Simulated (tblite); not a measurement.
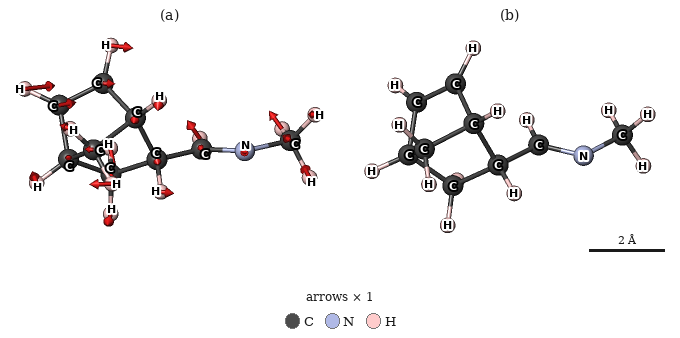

The structure of C₉H₁₃N before (left) and after (right) a relaxation, at one scale. The red arrows give the displacements, at their true length.

The picture is a ball-and-stick view, seen at a tilt.

These are results of GFN2-xTB geometry optimisation, gas phase (tblite), not measurements. 

> Describe what moved and what it gained.

Over 99 geometry steps the energy falls by 1.163 eV. The largest move after the best rigid fit is that of an H atom, 1.09 Å. Largest moves by element: H 1.09 Å, C 0.55 Å, N 0.24 Å. Among the contacts that change: C–C 1.489 → 1.561 Å, C–N 1.467 → 1.428 Å, C–H 1.126 → 1.090 Å, C–C 1.518 → 1.548 Å. Among the angles between lasting bonds that change: C–C–H 102.9° → 111.6°, C–C–C 114.2° → 106.5°, C–C–H 120.8° → 128.4°. Groups turn about C–C by about 35°, C–C by about 25°, C–C by about 25°. Cost: 0.66 s on 1 thread of Arm Neoverse V2, on a shared host.
